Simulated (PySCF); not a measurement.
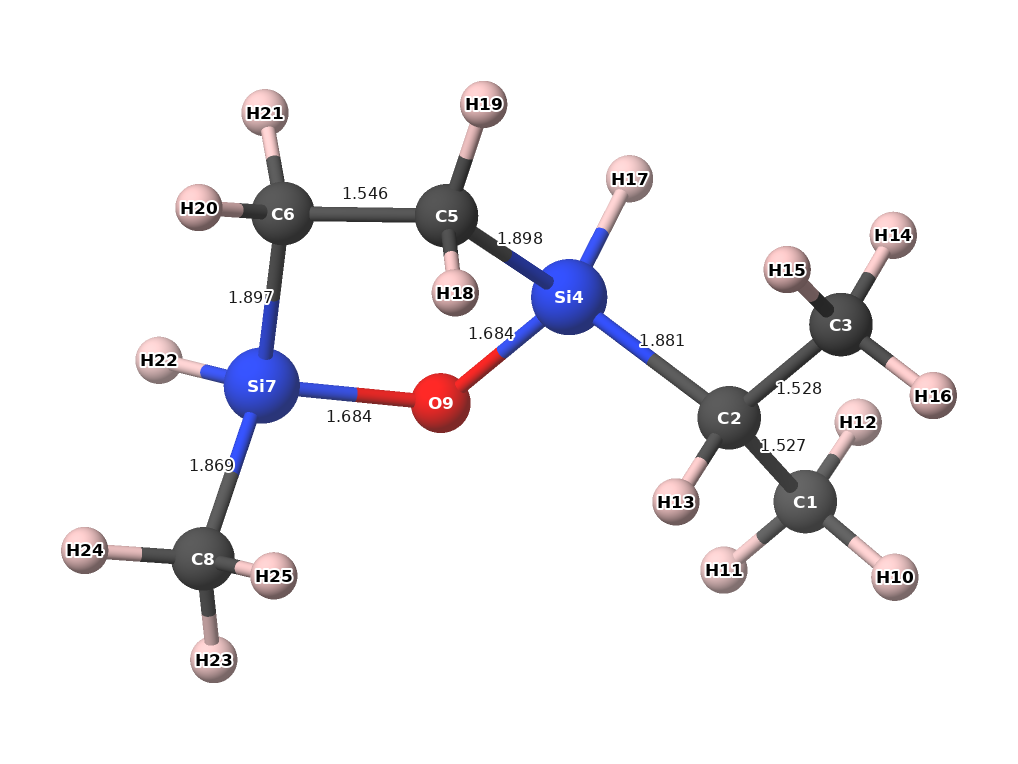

Bond lengths are marked in Å; every bond is drawn as one stick. The computed structure is the end point of a PBE0-D3(BJ)/def2-SVP optimisation. No frequency run is at hand to confirm it as a minimum.

Question: Which of the marked bonds are single, double, triple or aromatic?

Answer: C1–C2 single; C2–C3 single; C2–Si4 single; Si4–C5 single; Si4–O9 single; C5–C6 single; C6–Si7 single; Si7–C8 single; Si7–O9 single.

Question: Write the SMILES.

Answer: CC(C)[Si@@H]1CC[Si@H](C)O1

Timing: the PBE0-D3(BJ)/def2-SVP geometry optimisation behind this (25 atoms in its input) needed 13 min on one thread (processor not recorded).
